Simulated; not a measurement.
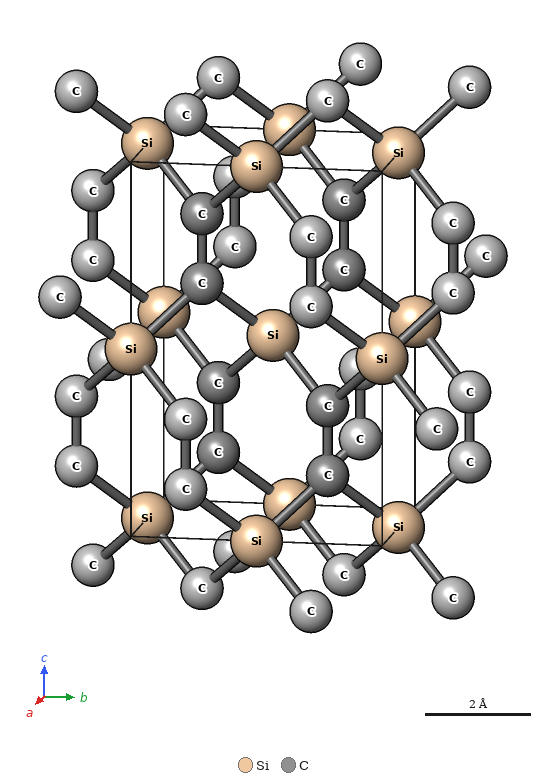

**Figure 1.** The structure as given in the input (ball-and-stick view of the cell 4 times as large as that of the calculation, set on its symmetry axes, seen slightly off an axis; neighbours outside the cell are drawn fainter). Near neighbours in the crystal (not all of them lie inside the picture): Si has 4 C at 1.89 Å; C has 1 C at 1.37 Å and 2 Si at 1.89 Å.

Single-point calculation of SiC2

SiC2 (F222, 3 atoms in the cell), computed with DFT PBE, scalar-relativistic, plane waves, PAW, spin-polarised.

The structure was made by swapping elements on the sites of another compound; it need not be a known phase. It belongs to a series of runs on one base structure; here: the structure that the rattled rutile type (P4_2/mnm, No. 136) fell into.

## The input
```yaml
crystal:
  lattice:
    - [0.0, 2.4465762452, 3.6688105595]
    - [1.7440789994, 0.0, 3.6688105595]
    - [1.7440789994, 2.4465762452, 0.0]
  atoms:
    - { symbol: Si, position: [0.5, 0.5, 0.5] }
    - { symbol: C, position: [0.3430440429, 0.3430440429, 0.1569559571], spin: 1.0 }
    - { symbol: C, position: [0.1569559571, 0.1569559571, 0.3430440429], spin: 1.0 }
basis:
  ecutwfc: 420
kpoints:
  mp_grid: { grid: [6, 6, 6] }
hamiltonian:
  xc: pbe
scf:
  occupations: { method: gaussian, width: 0.1 }
  lower_state_search: "off"
output:
  forces: true
  stress: true
  eigenvalues: true
  populations: true
magnetization:
  spin_polarized: true
```

Launch command:
```bash
dft run input.yaml --threads 1 --pin off --max-ram 2560MiB --backend cpu --events-out ev --progress --plain --runs-dir out
```

## Log
```
Engine: dft, x86_64-unknown-linux-gnu
Pseudopotentials: kind: paw
Pseudopotential: Si, paw, valence charge 4, recommended cutoff 420 eV (normal), Si.paw
Pseudopotential: C, paw, valence charge 4, recommended cutoff 420 eV (normal), C.paw
Functional definition: PBE
  parameter kappa = 0.804
  parameter beta = 0.06672455060314922
  exchange = pbe_x(kappa = kappa, mu = beta*pi^2/3)
  correlation = pbe_c(beta = beta)
Crystal: 3 atoms, lattice volume = 31.310 Å³
Basis set: ecut = 420 eV, 605 PW (Γ), exchange–correlation on 60×60×48 points (8 copies of the dense FFT grid, shifted against one another)
Bands: 11, of which v1, the nominal top of the filled ones, is band 6 counted from 1 (5 counted from 0)
Symmetry: 4 space group operations
Space group: F222 (ITA 22), of the structure as read, at distance tolerance 3.2e-5 Å
Magnetic group: BNS 22.45 (UNI 143), of the structure as read, at distance tolerance 3.2e-5 Å
k-points: 46 of 216 (time reversal used)
Non-local potential: Si, projectors of the file, l = 0: 2, l = 1: 2, l = 2: 2
Non-local potential: C, projectors of the file, l = 0: 2, l = 1: 2, l = 2: 1
PAW form: soft (Blöchl's): semilocal exchange-correlation on the pseudo side does not see the compensation charge
PAW one-centre angular grid: Si, 110 points (default); XC on 64 Gauss nodes
PAW one-centre angular grid: C, 110 points (default); XC on 64 Gauss nodes
Initial density: superposition of atomic densities (chi_scale 0.1, normalization cell, long waves kept (reshape's long-wave potential 0.00 eV rms))
Starting moments: Σ|m| = 2 μB on 2 of 3 sites
Initial wavefunctions: pseudopotential atomic-orbital guess
Functional: x = pbe(κ = 0.804, μ = 0.2195149727645171), c = pbe(β = 0.06672455060314922)
SCF iter   1: F=—  HF=-1136.653399 eV  |F-HF|=—  |Δ(HF+E_count)|=         —  Δρ=9.03e-2 (↑4.38e-2 ↓9.03e-2)  dr2=4.47e0  dr2_m=5.08e-1  M=0.349 μB ∫|m|=0.417 μB  β_m=0.30  ethr=3.10e-3  ⟨swp⟩=5.5  Hψ=6809  notcnv=0
preconditioner: auto → none  [metal: Δε(μ)=0.071 eV  Ē_g=13.919 eV  σ=0.100 eV  W_gap=0.38  n_scr=2 (ndim 8)  ℏωp=23.0 eV  f_vac=0.000  D(μ)=0.50/eV (n_scr^D=0)  sad-step TF]
SCF iter   2: F=—  HF=-1136.144170 eV  |F-HF|=—  |Δ(HF+E_count)|=   5.09e-1  Δρ=6.32e-2 (↑3.14e-2 ↓6.32e-2)  dr2=2.02e0  dr2_m=2.75e-1  M=0.285 μB ∫|m|=0.337 μB  β_m=0.30  ethr=3.10e-3  ⟨swp⟩=2.9  Hψ=2623  notcnv=0  defer=66
SCF iter   3: F=—  HF=-1135.643068 eV  |F-HF|=—  |Δ(HF+E_count)|=   5.01e-1  Δρ=2.58e-2 (↑2.58e-2 ↓2.52e-2)  dr2=5.98e-2  dr2_m=1.64e-1  M=0.202 μB ∫|m|=0.258 μB  β_m=0.30  ethr=3.10e-3  ⟨swp⟩=3.0  Hψ=2136  notcnv=0  defer=66
SCF iter   4: F=—  HF=-1135.708637 eV  |F-HF|=—  |Δ(HF+E_count)|=   6.56e-2  Δρ=1.87e-2 (↑1.87e-2 ↓1.80e-2)  dr2=4.97e-3  dr2_m=9.45e-2  M=0.155 μB ∫|m|=0.204 μB  β_m=0.30  ethr=4.99e-4  ⟨swp⟩=2.0  Hψ=1888  notcnv=0  defer=65
SCF iter   5: F=—  HF=-1135.750103 eV  |F-HF|=—  |Δ(HF+E_count)|=   4.15e-2  Δρ=1.43e-2 (↑1.43e-2 ↓1.38e-2)  dr2=1.46e-3  dr2_m=5.58e-2  M=0.116 μB ∫|m|=0.161 μB  β_m=0.30  ethr=4.14e-5  ⟨swp⟩=2.5  Hψ=1462  notcnv=0  defer=65
SCF iter   6: F=—  HF=-1135.773964 eV  |F-HF|=—  |Δ(HF+E_count)|=   2.39e-2  Δρ=1.06e-2 (↑1.06e-2 ↓1.06e-2)  dr2=6.68e-5  dr2_m=3.24e-2  M=0.093 μB ∫|m|=0.130 μB  β_m=0.30  ethr=1.21e-5  ⟨swp⟩=2.1  Hψ=1466  notcnv=0  defer=65
SCF iter   7: F=—  HF=-1135.787207 eV  |F-HF|=—  |Δ(HF+E_count)|=   1.32e-2  Δρ=8.10e-3 (↑8.07e-3 ↓8.10e-3)  dr2=3.49e-5  dr2_m=1.88e-2  M=0.078 μB ∫|m|=0.107 μB  β_m=0.30  ethr=5.57e-7  ⟨swp⟩=3.1  Hψ=1808  notcnv=0  defer=65
Mixer restart at iter 7: flushing history
spin-set hold released at iteration 7 (site moments contracting): the magnetisation degrees of freedom join the quasi-Newton model from the next iteration; the mixer history was flushed
SCF iter   8: F=—  HF=-1135.794884 eV  |F-HF|=—  |Δ(HF+E_count)|=   7.68e-3  Δρ=6.19e-3 (↑6.19e-3 ↓6.19e-3)  dr2=1.34e-5  dr2_m=1.10e-2  M=0.065 μB ∫|m|=0.088 μB  β_m=0.65  ethr=2.91e-7  ⟨swp⟩=3.2  Hψ=1832  notcnv=0  defer=65
SCF iter   9: F=—  HF=-1135.806621 eV  |F-HF|=—  |Δ(HF+E_count)|=   1.17e-2  Δρ=7.55e-4 (↑6.88e-4 ↓7.55e-4)  dr2=1.20e-5  dr2_m=1.48e-4  M=0.011 μB ∫|m|=0.016 μB  β_m=0.82  ethr=1.12e-7  ⟨swp⟩=4.2  Hψ=2389  notcnv=0  defer=65
SCF iter  10: F=—  HF=-1135.806916 eV  |F-HF|=—  |Δ(HF+E_count)|=   2.95e-4  Δρ=2.70e-4 (↑2.70e-4 ↓2.12e-4)  dr2=4.11e-5  dr2_m=1.13e-5  M=0.003 μB ∫|m|=0.004 μB  β_m=0.81  ethr=1.00e-7  ⟨swp⟩=3.1  Hψ=1887  notcnv=0  defer=67
SCF iter  11: F=—  HF=-1135.806930 eV  |F-HF|=—  |Δ(HF+E_count)|=   1.47e-5  Δρ=1.26e-4 (↑1.20e-4 ↓1.26e-4)  dr2=2.07e-5  dr2_m=1.56e-6  M=0.001 μB ∫|m|=0.002 μB  β_m=0.67  ethr=1.00e-7  ⟨swp⟩=2.8  Hψ=1743  notcnv=0  defer=67
SCF iter  12: F=—  HF=-1135.806927 eV  |F-HF|=—  |Δ(HF+E_count)|=   3.24e-6  Δρ=3.05e-5 (↑3.05e-5 ↓2.83e-5)  dr2=6.80e-7  dr2_m=1.55e-7  M=0.000 μB ∫|m|=0.001 μB  β_m=0.84  ethr=1.00e-7  ⟨swp⟩=2.2  Hψ=1406  notcnv=0  defer=67
iter 13 did not close the SCF: its close was put off for a magnetic moment that had not settled (scf_convergence_deferred on its scf_iter line)
SCF iter  13: F=-1135.806927 eV  HF=-1135.806927 eV  |F-HF|=1.79e-9  |Δ(HF+E_count)|=   1.65e-7  Δρ=4.70e-6 (↑4.30e-6 ↓4.70e-6)  dr2=7.62e-9  dr2_m=4.92e-9  M=0.000 μB ∫|m|=0.000 μB  β_m=0.84  ethr=8.33e-10  ⟨swp⟩=7.1  Hψ=5618  notcnv=0
iter 14 did not close the SCF: its close was put off for a magnetic moment that had not settled (scf_convergence_deferred on its scf_iter line)
SCF iter  14: F=-1135.806927 eV  HF=-1135.806927 eV  |F-HF|=1.67e-10  |Δ(HF+E_count)|=   1.01e-8  Δρ=6.04e-7 (↑5.75e-7 ↓6.04e-7)  dr2=2.50e-11  dr2_m=9.13e-11  M=0.000 μB ∫|m|=0.000 μB  β_m=0.92  ethr=6.35e-11  ⟨swp⟩=2.0  Hψ=3204  notcnv=0
SCF iter  15: F=-1135.806927 eV  HF=-1135.806927 eV  |F-HF|=3.18e-12  |Δ(HF+E_count)|=  2.59e-10  Δρ=1.29e-7 (↑1.29e-7 ↓1.28e-7)  dr2=1.06e-11  dr2_m=2.55e-12  M=0.000 μB ∫|m|=0.000 μB  ethr=1.00e-12  ⟨swp⟩=1.0  Hψ=2880  notcnv=0
WARN: the starting moments were not kept: the SCF closed with an absolute magnetisation of 1.8e-6 μB, where they sum to 2 μB in size (2 sites). That is at most 0.1 of that sum. Measured as dr2_m measures the in/out step, that magnetisation stands 5.5e-13 eV from none, at or under the dr2_threshold of 1.0e-7 eV: it is no larger than a step whose dr2_m would equal this threshold. The system may hold no moment; this SCF shows only that its start led to no more than that. To try another start: raise the starting moments (crystal.atoms[].spin, magnetization.per_species, magnetization.initial_magnetization, or on a non-collinear deck that types none of these the spinor_matrix: blocks that start its atoms; where the total moment is fixed, keep their sum and leave initial_magnetization as it is; typed ones take the place of any that the run laid by itself, positive ones on a crystal's lanthanoids without a Hubbard term where scf.initial_density.shell_occupations: [] is typed) or, if the notice of its spin-set hold's release reads "site moments contracting" or "site moments show no strong build", lengthen the hold (scf.mixing.spin_hold: { on: { confirm: 4 } }). Each may lead to a state that holds a moment. A second SCF, from the converged charge density, with the starting moments and any scf.initial_density.shell_occupations laid on it anew, would have followed, and was not run: the deck does not ask for one (magnetization.retry_lost_moments is false, the default). To let it run, set magnetization.retry_lost_moments: true and run the deck again, where that key's refused combinations let it; where memory then withholds it, that run's warning says so.
SCF 1 converged in 15 iterations: F = -1135.806927 eV  dr2 = 1.06e-11
  greatest PAW one-centre occupation: 0.674 electrons in one spin orbital (limit 2), on the C atom at site 2 (counted from 0), in its partial waves of l = 0
```

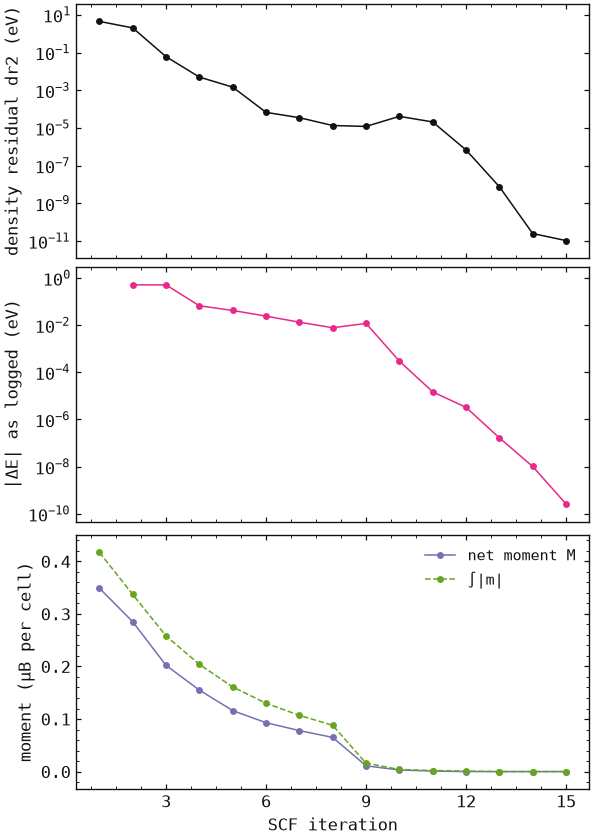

**Figure 2.** Convergence of the self-consistent field: density residual dr2, size of the energy change and magnetic moment against the SCF iteration. The residual comes down, with one marked jump up, by a factor of about 3, at step 10. The net moment goes from 0.3 to 0.0 μB per cell, and ∫|m| falls to zero.

```
SCF converged after 15 iterations
Magnetization: 0.0000 μB (6.0000 up, 6.0000 down)
Absolute magnetization: 0.0000 μB (∫|ρ↑−ρ↓|, with the PAW one-centre terms)
Spin contamination: 0.0000 ħ² per cell (⟨S²⟩ above its minimum at these occupations)
Per-site moments (μB) at R_I (Å): [(1.6987142610852079e-7, 0.7808420434358454), (-1.5432743165569266e-7, 0.5632455956986502), (-1.5432743163496986e-7, 0.5632455956986502)]
Free energy (F): -1135.806927 eV
Harris-Foulkes:  -1135.806927 eV  (|F-HF|=3.18e-12)
Internal energy: -1135.803073 eV  (E = F + TS)
E sigma→0 (E₀):  -1135.805000 eV
Entropy (-TS):   -0.003855 eV (-1.285 meV/atom)
Fermi energy:    8.599069 eV
--- Per-component energies (eV) ---
  E_band       = 16.215788
  E_kinetic    = 220.388928
  E_local      = -233.060845  (includes V_loc(G=0)·N_el)
  E_nonlocal   = 79.734131
  E_hartree    = 65.204079
  E_xc         = -151.472299
  E_vxc        = -166.074492  (∫ρ·V_xc dr)
  E_paw        = -710.745138  (= ΣΔE_a)
  E_vpaw       = -15.180128  (= ΣTr[D̂ρ^β])
  E_aug_tail   = 0.000020  (compensation charges beyond the density's cutoff)
  E_ewald      = -405.851949
  E_smearing   = -0.003855  (= −TS)
  E_closure    = 0.000000  (closes the sum)
  Σ components = -1135.806927   (vs F -1135.806927, Δ=0.00e0)
--- Forces (eV/Å), atoms counted from 1 ---
  atom   1  Si     0.00000000     0.00000000     0.00000000
  atom   2  C      0.00000000     0.00000000    -0.02469861
  atom   3  C      0.00000000     0.00000000     0.02469861
  max |Σ_I F_I| component: 0.00e0 eV/Å
--- Stress (GPa, compression-positive) ---
       -0.119910       0.000000       0.000000
        0.000000      -0.632020       0.000000
        0.000000       0.000000       0.641976
  P = ⅓ Tr σ = -0.0367 GPa (-0.367 kbar)
--- Band table (eV; the first three rows and the last of 92) ---
  k-point 0 ↑: bands = ["-8.1333", "-0.6162", "0.3107", "5.8833", "6.4591", "9.2968", "9.5549", "12.6074", "14.6854", "18.1372", "18.8729"]
  k-point 1 ↑: bands = ["-7.7453", "-1.1864", "1.0740", "4.7637", "6.0705", "7.8296", "9.5625", "13.7767", "15.7410", "17.2368", "18.0265"]
  k-point 2 ↑: bands = ["-6.7455", "-1.7729", "1.4119", "2.6699", "5.6996", "6.8731", "9.9296", "14.0368", "15.0450", "16.2740", "18.5049"]
  k-point 45 ↓: bands = ["-6.5803", "-5.2919", "4.7263", "5.1934", "5.5541", "11.0806", "11.5610", "12.3309", "15.2804", "15.6090", "16.4202"]
--- Löwdin populations: 3 sites ---
  site symbol       q [e]    m [muB]
     0     Si      2.9580     0.0000
     1      C      4.4563    -0.0000
     2      C      4.4563    -0.0000
  spilling = 0.010793 (of n_electrons = 12.000000)
```

## File populations.tsv
```
# site	symbol	l	j	q_up	q_dn
# orbitals = lowdin
# n_electrons = 12.000000
# spilling = 0.010793
0	Si	0_3S	-	0.476823	0.476823
0	Si	1_3P	-	1.002164	1.002163
1	C	0_2S	-	0.559976	0.559976
1	C	1_2P	-	1.668152	1.668152
2	C	0_2S	-	0.559976	0.559976
2	C	1_2P	-	1.668152	1.668152
```

## Summary

| quantity | value |
| --- | --- |
| outcome | converged |
| space group (tolerance 0.01 Å) | F222 (22) |
| electrons treated | 12 |
| free energy | −1135.8069 eV |
| Fermi energy | 8.599 eV |
| gap on the k-point mesh | none (metallic) |
| net moment of the cell | 0.00 μB |
| integrated absolute moment | 0.00 μB |
| pressure | −0.04 GPa |
| largest force (length of the vector) | 0.025 eV/Å |
| hardware | 1 thread of AMD EPYC (Zen 3), 192 GiB of memory available, shared host |
| wall time | 9.6 s |
| peak memory | 0.35 GiB |

Warnings of the run: some starting moments were not kept.
